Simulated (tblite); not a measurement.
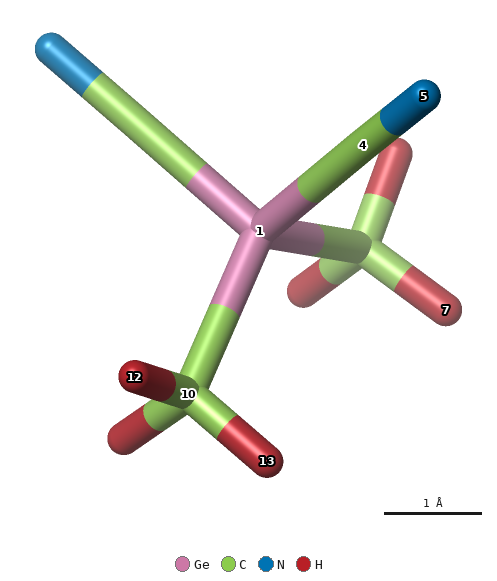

**Figure 1.** The starting structure (stick view, seen at a tilt; atoms are numbered from 1 in the order of the input). Sticks mark near contacts.

Molecular dynamics of C4H6GeN2 (part 1 of 2)

System: C4H6GeN2 (Ge(CN)2Me2).
Method: GFN1-xTB, R-SCC, GBSA solvent acetonitrile (tblite 0.8.0).

A bond length was changed on purpose from its optimised value.

### The program's output
```
Time[ps]      Etot[eV]     Epot[eV]     Ekin[eV]    T[K]
0.0000        -534.5326    -534.7389       0.2064   122.8
0.0100        -534.5347    -535.0462       0.5115   304.4
0.0200        -534.5413    -534.9763       0.4350   258.8
0.0300        -534.5446    -534.7012       0.1567    93.2
0.0400        -534.5450    -534.7115       0.1665    99.1
0.0500        -534.5458    -534.8673       0.3215   191.3
0.0600        -534.5493    -535.0067       0.4574   272.2
0.0700        -534.5555    -534.9146       0.3592   213.8
0.0800        -534.5561    -534.6984       0.1422    84.6
0.0900        -534.5588    -534.9773       0.4185   249.1
0.1000        -534.5643    -534.9562       0.3919   233.2
0.1100        -534.5665    -534.7850       0.2185   130.0
0.1200        -534.5671    -534.7765       0.2094   124.6
0.1300        -534.5690    -534.9088       0.3398   202.2
0.1400        -534.5732    -534.9811       0.4079   242.7
0.1500        -534.5774    -534.8218       0.2445   145.5
0.1600        -534.5781    -534.8376       0.2595   154.4
0.1700        -534.5823    -535.0345       0.4522   269.1
0.1800        -534.5874    -534.9690       0.3816   227.1
0.1900        -534.5896    -534.7840       0.1944   115.7
0.2000        -534.5898    -534.7674       0.1776   105.7
Potential energy: -19.652340 Eh
Dipole: 7.8131 D
Charges: [ 0.2673  0.1117 -0.3316  0.1264 -0.3194 -0.1529  0.0744  0.0746  0.0715
 -0.1412  0.0728  0.0719  0.0745]
Final positions (angstrom):
Ge     0.174308     0.017809     0.068568
C      0.413173     0.067160     2.200623
N      0.383969    -0.090678     3.336228
C      2.145626     0.001936    -0.383959
N      3.230742    -0.069842    -0.800509
C     -0.684850     1.667486    -0.490047
H     -0.634693     1.775251    -1.556657
H     -0.409789     2.562294     0.009664
H     -1.740257     1.526446    -0.308182
C     -0.587985    -1.660662    -0.484880
H     -1.508883    -1.865394     0.077817
H      0.084017    -2.494868    -0.356150
H     -0.910509    -1.605033    -1.530292
```

### Trajectory as extended XYZ (Å, eV, eV/Å), 16 of the 21 frames kept, from step=0 to step=400
```
13
Properties=species:S:1:pos:R:3:forces:R:3 step=0 time_fs=0.0 energy=-534.73895 temperature=122.8
Ge    0.2120    0.0006    0.1502   -0.6611   0.0262  -5.4587
C     0.3296   -0.0073    1.8842    0.2726  -0.0153   4.1991
N     0.4001   -0.0164    3.0261    0.0754  -0.0093   1.4459
C     2.0673    0.0028   -0.3839   -0.9982  -0.0020   0.1421
N     3.1623    0.0018   -0.7157    1.0227   0.0008  -0.2829
C    -0.6476    1.6736   -0.4501    0.2925  -0.4856   0.0591
H    -0.6424    1.7260   -1.5365   -0.0534   0.0721  -0.1324
H    -0.1264    2.5451   -0.0607    0.0262   0.1252   0.0242
H    -1.6798    1.7083   -0.1089   -0.1213   0.0043   0.0279
C    -0.6486   -1.6691   -0.4582    0.2948   0.4844   0.0551
H    -1.6704   -1.7190   -0.0886   -0.1203  -0.0063   0.0285
H    -0.1090   -2.5425   -0.0990    0.0245  -0.1243   0.0182
H    -0.6735   -1.7023   -1.5452   -0.0545  -0.0702  -0.1263
13
Properties=species:S:1:pos:R:3:forces:R:3 step=20 time_fs=10.0 energy=-535.04620 temperature=304.4
Ge    0.2125   -0.0043    0.1227   -0.6254   0.1019  -1.3388
C     0.3284   -0.0617    1.9773   -0.1117   0.0313  -1.2269
N     0.3915    0.0121    3.1063    0.1537   0.0734   2.6622
C     2.0447    0.0060   -0.3771    1.6720  -0.0352  -0.6629
N     3.1505    0.0280   -0.7383   -1.1654  -0.0180   0.4238
C    -0.6077    1.6780   -0.4581    0.8832  -0.1978   0.0046
H    -0.7046    1.7424   -1.5390    0.1941   0.0575  -0.1312
H    -0.0834    2.5509   -0.0625    0.0796   0.0051  -0.2114
H    -1.5890    1.7166   -0.0659   -1.2078   0.0346   0.4648
C    -0.6534   -1.6594   -0.4610    0.4174   0.1436   0.0848
H    -1.6933   -1.6928   -0.1411   -0.0522  -0.0293   0.0441
H    -0.0964   -2.4654    0.0322   -0.2668  -0.1409  -0.2275
H    -0.6226   -1.7995   -1.5453    0.0293  -0.0261   0.1144
13
Properties=species:S:1:pos:R:3:forces:R:3 step=60 time_fs=30.0 energy=-534.70123 temperature=93.2
Ge    0.2017   -0.0131    0.0443    0.4188  -0.3173   2.4198
C     0.3213   -0.1089    2.2148    0.1131   0.7972   1.2187
N     0.3824    0.0471    3.3836   -0.1671  -0.5549  -3.1697
C     2.0712    0.0015   -0.4136   -1.4981  -0.0560   0.4418
N     3.1480    0.0801   -0.7796    1.5472   0.0668  -0.4627
C    -0.5654    1.6902   -0.4502    1.1444  -0.1570  -0.3751
H    -0.6832    1.6349   -1.5365    0.1790   0.3938   0.0317
H     0.0806    2.5172   -0.1172   -0.1908  -0.1537  -0.4395
H    -1.5225    1.8471   -0.0433   -1.2664   0.1241   0.5883
C    -0.6493   -1.6764   -0.4622   -0.0271   0.1963  -0.1365
H    -1.7184   -1.5159   -0.2981    0.0079  -0.3481   0.0956
H    -0.2733   -2.5419    0.1152   -0.3038   0.3308  -0.4902
H    -0.5168   -1.7924   -1.5468    0.0428  -0.3220   0.2776
13
Properties=species:S:1:pos:R:3:forces:R:3 step=80 time_fs=40.0 energy=-534.71152 temperature=99.1
Ge    0.2013   -0.0220    0.0464    0.2292  -0.1704   2.2221
C     0.3165   -0.0702    2.2663   -0.0781   0.1802  -2.6540
N     0.3721    0.0358    3.4074    0.0214  -0.0466   0.4828
C     2.0769   -0.0001   -0.4373    0.9443   0.1343  -0.3564
N     3.1756    0.1044   -0.8037   -1.1674  -0.1600   0.4335
C    -0.5613    1.7005   -0.4518    0.9291   0.3558  -0.7129
H    -0.6486    1.7413   -1.5514   -0.1821  -0.2022   0.2664
H     0.1349    2.5357   -0.2353   -0.3611  -0.3596   0.2144
H    -1.5248    1.9086   -0.0212   -0.3492   0.0393   0.1971
C    -0.6741   -1.6814   -0.4832    0.1026  -0.5510  -0.0306
H    -1.7591   -1.5956   -0.3583    0.1345   0.0376  -0.1265
H    -0.3668   -2.5924    0.0725   -0.0269   0.5792  -0.1306
H    -0.4461   -1.8965   -1.5389   -0.1962   0.1634   0.1946
13
Properties=species:S:1:pos:R:3:forces:R:3 step=100 time_fs=50.0 energy=-534.86726 temperature=191.3
Ge    0.2042   -0.0329    0.0769    0.0498   0.1939   1.3295
C     0.3108   -0.0100    2.2163   -0.0081  -0.0399  -1.2452
N     0.3590    0.0147    3.3719   -0.0313  -0.0152  -0.7318
C     2.0855    0.0019   -0.4647    0.4413   0.0415  -0.0628
N     3.1836    0.1236   -0.8183   -0.9049  -0.1422   0.2928
C    -0.5399    1.7133   -0.4742   -0.3560   0.0992   0.3653
H    -0.7411    1.7470   -1.5580    0.2385   0.0004   0.3630
H     0.1274    2.5448   -0.1786   -0.2321  -0.3389  -0.3077
H    -1.5111    1.9087    0.0304    0.4537  -0.1942  -0.2394
C    -0.6983   -1.6870   -0.5115    0.2117  -0.1565   0.1761
H    -1.7908   -1.6422   -0.4674    0.1310   0.1953   0.1670
H    -0.3758   -2.5369    0.1143   -0.1177   0.2306  -0.2428
H    -0.4553   -1.9308   -1.5524    0.1240   0.1259   0.1360
13
Properties=species:S:1:pos:R:3:forces:R:3 step=140 time_fs=70.0 energy=-534.91463 temperature=213.8
Ge    0.2152   -0.0449    0.1695    0.2049   0.2500  -2.5086
C     0.3075    0.0827    1.9849    0.1522  -0.1304  -0.4322
N     0.3245   -0.0253    3.1126    0.0416  -0.0631   2.7789
C     2.0547   -0.0014   -0.4738    0.6516   0.0814  -0.0017
N     3.1474    0.1464   -0.8331   -0.8291  -0.1721   0.2273
C    -0.5080    1.6554   -0.4556   -1.4221   0.3598   0.1428
H    -0.6823    1.6598   -1.5376   -0.0858  -0.1341   0.0639
H     0.1338    2.5173   -0.2769    0.1201  -0.0113   0.2350
H    -1.5180    1.8872    0.0368    1.2193  -0.3236  -0.5842
C    -0.6792   -1.6329   -0.5114   -0.4213  -0.0156  -0.1200
H    -1.7624   -1.4847   -0.5131   -0.0314   0.1634  -0.0033
H    -0.5337   -2.5719    0.0028    0.2954  -0.1745   0.4407
H    -0.3971   -1.8346   -1.5418    0.1047   0.1702  -0.2387
13
Properties=species:S:1:pos:R:3:forces:R:3 step=160 time_fs=80.0 energy=-534.69835 temperature=84.6
Ge    0.2247   -0.0452    0.1801   -0.0942   0.0930  -3.2813
C     0.3232    0.0976    1.9491    0.3027   0.1826  -0.5928
N     0.3078   -0.0372    3.0625   -0.0365  -0.2976   4.5942
C     2.0288   -0.0058   -0.4498    1.2621   0.1680  -0.3355
N     3.1113    0.1497   -0.8393   -0.8719  -0.2039   0.2979
C    -0.5108    1.6171   -0.4565   -1.4222   0.1083   0.3474
H    -0.6661    1.5356   -1.5264    0.0010   0.2873  -0.2940
H     0.1739    2.4130   -0.2190    0.2305   0.5175  -0.1185
H    -1.5118    1.8945    0.0010    0.9862  -0.3914  -0.4067
C    -0.6726   -1.6005   -0.5000   -0.4336   0.4987  -0.3821
H    -1.7382   -1.3681   -0.5372   -0.1409  -0.1783   0.1594
H    -0.5159   -2.5213    0.0236    0.0799  -0.5167   0.2320
H    -0.3734   -1.6959   -1.5396    0.1370  -0.2675  -0.2203
13
Properties=species:S:1:pos:R:3:forces:R:3 step=180 time_fs=90.0 energy=-534.97726 temperature=249.1
Ge    0.2338   -0.0437    0.1494   -0.1528   0.3959  -0.1859
C     0.3589    0.1063    2.0225   -0.2042  -0.6767   2.2963
N     0.2906   -0.0523    3.1761    0.1746   0.4060  -1.4140
C     2.0298   -0.0075   -0.4267   -1.0807  -0.2479   0.4554
N     3.0758    0.1477   -0.8461    1.8889   0.1951  -0.7068
C    -0.5269    1.5994   -0.4796   -0.6572   0.2147   0.1370
H    -0.6396    1.6085   -1.5520   -0.3322  -0.1678  -0.4768
H     0.1486    2.4109   -0.2917    0.2781   0.6726   0.3794
H    -1.5045    1.8106   -0.0004    0.4406  -0.0237  -0.3060
C    -0.6912   -1.5769   -0.5111   -0.0862  -0.0959   0.0282
H    -1.7644   -1.3958   -0.4708   -0.0560  -0.0776  -0.2186
H    -0.4804   -2.4781    0.0335    0.0542  -0.5325   0.2922
H    -0.3384   -1.7257   -1.5279   -0.2671  -0.0622  -0.2803
13
Properties=species:S:1:pos:R:3:forces:R:3 step=220 time_fs=110.0 energy=-534.78499 temperature=130.0
Ge    0.2390   -0.0246    0.0974   -0.3512   0.0706   1.4762
C     0.3756    0.0128    2.2446   -0.2635  -0.0797  -3.2420
N     0.2826   -0.0411    3.3806    0.0237  -0.0044   1.2759
C     2.0865   -0.0265   -0.4024    1.3938   0.2912  -0.8403
N     3.1281    0.1449   -0.8963   -1.2204  -0.3074   0.7197
C    -0.5848    1.6656   -0.5544    1.2699  -0.8885  -0.1789
H    -0.7033    1.5860   -1.6307   -0.0411  -0.0363  -0.1943
H    -0.0353    2.5748   -0.3464    0.1193   0.1247   0.1623
H    -1.5377    1.6954   -0.1089   -1.2815   0.2863   0.4979
C    -0.7496   -1.6443   -0.5308    0.5827   0.7752   0.4244
H    -1.8112   -1.4330   -0.3843    0.0564  -0.1763  -0.1946
H    -0.4710   -2.5309    0.0381   -0.0655  -0.0491  -0.0760
H    -0.5032   -1.7946   -1.5876   -0.2227  -0.0064   0.1696
13
Properties=species:S:1:pos:R:3:forces:R:3 step=240 time_fs=120.0 energy=-534.77651 temperature=124.6
Ge    0.2346   -0.0112    0.0989    0.0548  -0.3254   1.3561
C     0.3339   -0.0667    2.2366   -0.2422   0.2999   0.8165
N     0.2974   -0.0222    3.4105    0.1401  -0.1595  -2.7622
C     2.1408   -0.0291   -0.4204   -1.2998   0.1094   0.2462
N     3.1649    0.1344   -0.9120    0.5636  -0.0413  -0.1125
C    -0.6183    1.6585   -0.5653    1.7078  -0.3274  -0.4722
H    -0.6626    1.5577   -1.6569    0.0091   0.0068   0.1050
H    -0.0704    2.5866   -0.3509    0.0046  -0.2966   0.0308
H    -1.6000    1.7826   -0.2163   -1.3510   0.0120   0.5674
C    -0.7471   -1.6447   -0.5060    0.1790   0.2890  -0.0630
H    -1.8196   -1.4678   -0.3528    0.1748  -0.0232   0.0152
H    -0.4904   -2.5922   -0.0087    0.0475   0.3754  -0.0792
H    -0.5987   -1.7837   -1.5909    0.0118   0.0809   0.3517
13
Properties=species:S:1:pos:R:3:forces:R:3 step=260 time_fs=130.0 energy=-534.90882 temperature=202.2
Ge    0.2303   -0.0021    0.1186    0.3368  -0.4551   1.0590
C     0.2751   -0.1278    2.1858    0.1817   0.6524   0.0175
N     0.3203   -0.0092    3.3438   -0.0918  -0.3124  -1.5654
C     2.1512   -0.0158   -0.4446   -1.1647   0.1445   0.2789
N     3.1937    0.1146   -0.9139    0.1401  -0.0827   0.0432
C    -0.6288    1.6217   -0.5695    1.4783   0.2359  -0.4032
H    -0.6393    1.5330   -1.6737    0.1333   0.1251   0.4321
H    -0.0487    2.5251   -0.2802   -0.3450  -0.4123  -0.3059
H    -1.6358    1.7714   -0.2700   -0.8950  -0.0493   0.4603
C    -0.7275   -1.6042   -0.4737   -0.0168  -0.4670  -0.2638
H    -1.8042   -1.4990   -0.2865    0.1731   0.0852   0.1411
H    -0.4096   -2.5576   -0.0073   -0.0557   0.4840  -0.1827
H    -0.6466   -1.7315   -1.5668    0.1258   0.0517   0.2889
```

Cost: the tblite run behind this (13 atoms in its input) took 5.7 s (wall time) on one thread of Arm Neoverse N1. The host was shared, so the time is rough.
